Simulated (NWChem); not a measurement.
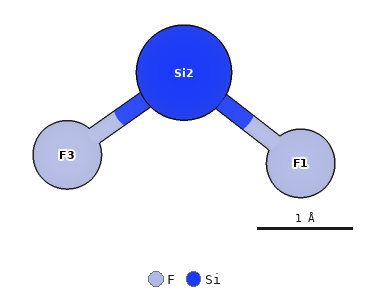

Fig. 1: The structure as given in the input (ball-and-stick view, seen at a tilt; atoms are numbered from 1 in the order of the input). Bond lengths as drawn: F–Si 1.60 Å.

Single-point calculation of SiF$_{2}$

- system: SiF$_{2}$
- method: MP2/6-31+G*, RHF (NWChem 7.3.0)

### Log
```
Northwest Computational Chemistry Package (NWChem) 7.3.0
             --------------------------------------------------------

           Job information
           ---------------

    nwchem branch   = 7.3.0
    use scalapack   = T
    input           = sp.nw
    prefix          = sp.
    data base       = ./sp.db
    status          = startup
    nproc           =        1

           Memory information
           ------------------

    heap     =     72089596 doubles =      550.0 Mbytes
    stack    =     72089601 doubles =      550.0 Mbytes
    global   =    144179200 doubles =     1100.0 Mbytes (distinct from heap & stack)
    total    =    288358397 doubles =     2200.0 Mbytes
    verify   = yes
    hardfail = no

           Directory information
           ---------------------

  0 permanent = .
  0 scratch   = .

                                NWChem Input Module
                                -------------------

 Scaling coordinates for geometry "geometry" by  1.889725989
 (inverse scale =  0.529177249)

                             Geometry "geometry" -> ""
                             -------------------------

 Output coordinates in angstroms (scale by  1.889725989 to convert to a.u.)

  No.       Tag          Charge          X              Y              Z
 ---- ---------------- ---------- -------------- -------------- --------------
    1 F                    9.0000    -3.87421000     1.32899000     2.85225000
    2 Si                  14.0000    -3.53430000     2.26457000     4.10683000
    3 F                    9.0000    -4.55326000     1.67991000     5.19530000

      Atomic Mass
      -----------

      F                 18.998400
      Si                27.976930

 Effective nuclear repulsion energy (a.u.)     100.6584058228

            Nuclear Dipole moment (a.u.)
            ----------------------------
        X                 Y               Z
 ---------------- ---------------- ----------------
  -236.8345015529   111.0858036908   245.5199467581

            XYZ format geometry
            -------------------
     3
 geometry
 F                    -3.87421000     1.32899000     2.85225000
 Si                   -3.53430000     2.26457000     4.10683000
 F                    -4.55326000     1.67991000     5.19530000

 ==============================================================================
                                internuclear distances
 ------------------------------------------------------------------------------
       center one      |      center two      | atomic units |  angstroms
 ------------------------------------------------------------------------------
    2 Si               |   1 F                |     3.02641  |     1.60151
    3 F                |   2 Si               |     3.02644  |     1.60152
 ------------------------------------------------------------------------------
                         number of included internuclear distances:          2
 ==============================================================================

 ==============================================================================
                                 internuclear angles
 ------------------------------------------------------------------------------
        center 1       |       center 2       |       center 3       |  degrees
 ------------------------------------------------------------------------------
    1 F                |   2 Si               |   3 F                |   100.61
 ------------------------------------------------------------------------------
                            number of included internuclear angles:          1
 ==============================================================================

 Summary of "ao basis" -> "" (spherical)
 ------------------------------------------------------------------------------
       Tag                 Description            Shells   Functions and Types
 ---------------- ------------------------------  ------  ---------------------
 *                          6-31+G*                   on all atoms

                      Basis "ao basis" -> "ao basis" (spherical)
                      -----
  [basis functions not shown]

 Summary of "ao basis" -> "ao basis" (spherical)
 ------------------------------------------------------------------------------
       Tag                 Description            Shells   Functions and Types
 ---------------- ------------------------------  ------  ---------------------
 F                          6-31+G*                  8       18   4s3p1d
 Si                         6-31+G*                 10       22   5s4p1d

                                 NWChem SCF Module
                                 -----------------

  ao basis        = "ao basis"
  functions       =    58
  atoms           =     3
  closed shells   =    16
  open shells     =     0
  charge          =   0.00
  wavefunction    = RHF
  input vectors   = atomic
  output vectors  = ./sp.movecs
  use symmetry    = F
  symmetry adapt  = F

 Forming initial guess at       0.0s

 Starting SCF solution at       0.1s

       Final RHF  results
       ------------------

         Total SCF energy =   -487.895128478845
      One-electron energy =   -879.967738737358
      Two-electron energy =    291.414204435754
 Nuclear repulsion energy =    100.658405822759

        Time for solution =      2.8s

                   NWChem MP2 Semi-direct Energy/Gradient Module
                   ---------------------------------------------

  Basis functions       =     58
  Molecular orbitals    =     58
  Frozen core           =      7
  Frozen virtuals       =      0
  Active alpha occupied =      9
  Active beta occupied  =      9
  Active alpha virtual  =     42
  Active beta virtual   =     42
  Use MO symmetry       = F
  Use skeleton AO sym   = F

  AO/Fock/Back tols     =   1.0D-11  1.0D-11  1.0D-11

 GA uses MA = F    GA memory limited = T

 Available:
  local mem=  1.26D+08
 global mem=  1.44D+08
 local disk=  0.00D+00
   1 passes of   9:        3145728                      16501                   2200946.
   1 passes of   9: M    126153891           G      144172472           F     123008163.

 Semi-direct pass number   1 of   1  for RHF alpha+beta  at        3.0s
 Done moints_semi at        3.5s
 Done maket at        3.5s
 Done multipass loop at        3.5s

          -------------------------------------------
          SCF energy                -487.895128478845
          Correlation energy          -0.428930918312
          Singlet pairs               -0.253158262764
          Triplet pairs               -0.175772655548
          Total MP2 energy          -488.324059397157
          -------------------------------------------

          ---------------------------------------------------
                    Spin Component Scaled (SCS) MP2
          Same spin pairs                     -0.117181770365
          Same spin scaling factor             0.333333333333
          Opposite spin pairs                 -0.311749147946
          Opposite spin scaling fact.          1.200000000000
          SCS-MP2 correlation energy          -0.413159567658
          Total SCS-MP2 energy              -488.308288046503
          ---------------------------------------------------

 -----------------------
 Task  times  cpu:        3.5s     wall:        3.5s
 Total times  cpu:        3.5s     wall:        3.5s
```

This output came from the following input.

### The input
```
start sp
memory 2200 mb

geometry units angstrom noautosym nocenter noautoz
   F    -3.874210    1.328990    2.852250
   Si   -3.534300    2.264570    4.106830
   F    -4.553260    1.679910    5.195300
end

basis spherical bse
   * library 6-31+G*
end

scf
   thresh 1e-08
   maxiter 80
   print low
end

mp2
   freeze core 7
   tight
end

task mp2 energy
```

Launch command:
```bash
nwchem sp.nw > sp.out
```

### Summary

| quantity | value |
| --- | --- |
| outcome | converged |
| total energy | −488.324059 hartree |
| SCF energy | −487.895128 hartree |
| correlation energy | −0.428931 hartree |
| basis functions | 58 |
| hardware | 1 thread of Intel Xeon (Granite Rapids), 16 GiB of memory available, shared host |
| wall time | 4.2 s |
| peak memory | 0.12 GiB |
